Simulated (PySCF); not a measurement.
## Saddle-point search, with input and output: SnCl5 (charge −1)

SnCl5, charge −1, computed with PBE0-D3(BJ)/def2-SVP saddle search from the GFN2-xTB point and Hessian, gas phase (PySCF 2.14.0).

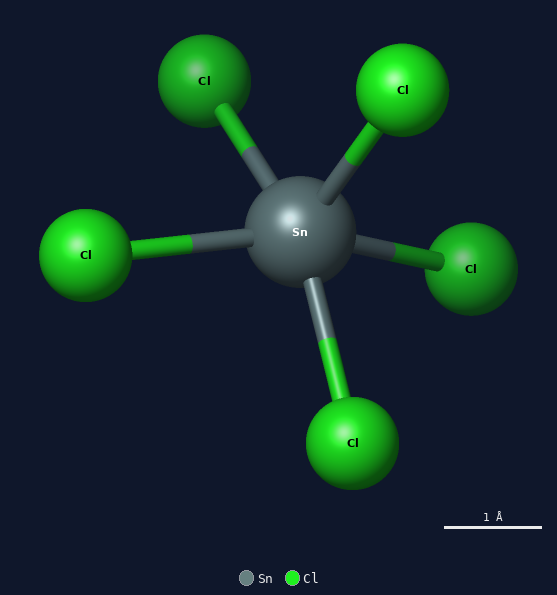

**Figure 1.** The structure as given in the input (ball-and-stick view, seen at a tilt). Sticks mark near contacts. Bond lengths as drawn: Cl–Sn 2.38 to 2.45 Å.

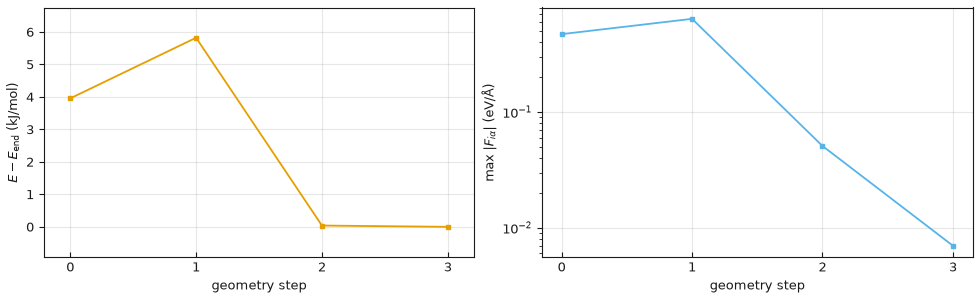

**Figure 2.** Progress of the saddle-point search, step by step (steps are counted from 0).

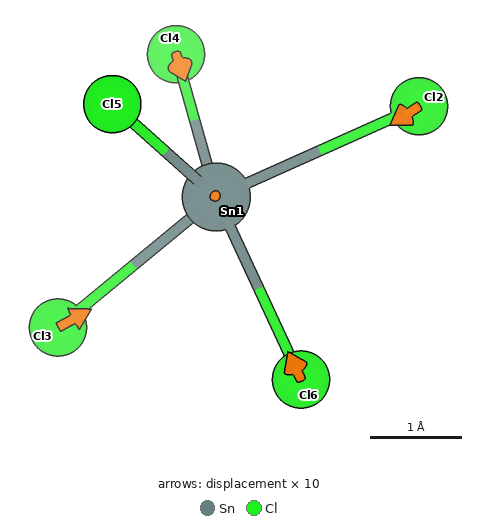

**Figure 3.** The starting structure with the displacements as orange arrows, magnified 10 times (ball-and-stick view, seen at a tilt). The two geometries are laid on each other by the best rigid fit. The energy falls by 3.95 kJ/mol in 3 geometry steps. Largest force component: 0.47 eV/Å at the start, 0.007 eV/Å at the end. Cl3 moves most after the best rigid fit: 0.044 Å. Largest moves by element: Cl 0.044 Å, Sn 0.009 Å. Among the contacts that change: Sn1–Cl2 2.452 → 2.413 Å, Sn1–Cl5 2.380 → 2.367 Å. (Atoms are counted from 1 in the order of the input.)

The input that produced these results follows, with the program's output.

### The input
```
{"job": {"xc": "PBE0", "basis": "def2-SVP", "kind": "refine"}, "charge": -1, "multiplicity": 1}
Sn     0.028921    -0.049613     0.000272
Cl     0.260391    -0.488351     2.401197
Cl     0.309039    -0.489782    -2.395225
Cl     2.357403     0.717294     0.023720
Cl    -1.168483     2.006740    -0.012578
Cl    -1.787270    -1.696287    -0.017385
```

The first line tells a small driver script what to run in PySCF; the rest is the geometry in Å.

Command:
```bash
OMP_NUM_THREADS=1 python <driver script> task.json out
```

### Log
```
step      E/eV     max force
  0    -68413.37984   0.4782
  1    -68413.36049   0.6493
  2    -68413.42042   0.0533
  3    -68413.42083   0.0092
```

### Trajectory as extended XYZ (Å, eV, eV/Å), 4 frames, from step=0 to step=3
```
6
Properties=species:S:1:pos:R:3:forces:R:3 step=0 energy=-68413.37984
Sn    0.0289   -0.0496    0.0003    0.0250  -0.0370   0.0010
Cl    0.2604   -0.4884    2.4012   -0.0200   0.0550  -0.4700
Cl    0.3090   -0.4898   -2.3952   -0.0280   0.0550   0.4720
Cl    2.3574    0.7173    0.0237   -0.4370  -0.1940  -0.0050
Cl   -1.1685    2.0067   -0.0126    0.0880  -0.1660   0.0020
Cl   -1.7873   -1.6963   -0.0174    0.3710   0.2870   0.0020
6
Properties=species:S:1:pos:R:3:forces:R:3 step=1 energy=-68413.36049
Sn    0.0136   -0.0238    0.0003   -0.0030   0.0140  -0.0010
Cl    0.2768   -0.5044    2.3061    0.0350  -0.0810   0.6400
Cl    0.3241   -0.5069   -2.2992    0.0500  -0.0800  -0.6390
Cl    2.2785    0.6762    0.0220    0.5940   0.2620   0.0070
Cl   -1.1736    1.9997   -0.0116   -0.1590   0.2780  -0.0020
Cl   -1.7195   -1.6408   -0.0177   -0.5160  -0.3940  -0.0050
6
Properties=species:S:1:pos:R:3:forces:R:3 step=2 energy=-68413.42042
Sn    0.0223   -0.0383    0.0003    0.0110  -0.0210   0.0000
Cl    0.2598   -0.4790    2.3652   -0.0090   0.0130  -0.0460
Cl    0.3084   -0.4814   -2.3586   -0.0090   0.0140   0.0450
Cl    2.3302    0.6791    0.0226   -0.0510  -0.0150   0.0010
Cl   -1.1748    2.0058   -0.0117    0.0160  -0.0260   0.0000
Cl   -1.7460   -1.6861   -0.0178    0.0410   0.0340   0.0000
6
Properties=species:S:1:pos:R:3:forces:R:3 step=3 energy=-68413.42083
Sn    0.0241   -0.0416    0.0003   -0.0060   0.0070   0.0000
Cl    0.2667   -0.4921    2.3587    0.0010  -0.0030  -0.0040
Cl    0.3150   -0.4945   -2.3522    0.0020  -0.0020   0.0040
Cl    2.3210    0.6973    0.0227    0.0040  -0.0040   0.0010
Cl   -1.1706    2.0016   -0.0117   -0.0040   0.0040   0.0000
Cl   -1.7563   -1.6708   -0.0178    0.0030  -0.0030  -0.0010
```

### Results in brief

| quantity | value |
| --- | --- |
| outcome | converged |
| total energy | −2514.146864 hartree |
| hardware | 1 CPU thread, shared host |
| wall time | 37 s |
| peak memory | 0.54 GiB |

Hardware used: one thread of Arm Neoverse V2. The machine was shared with other jobs.
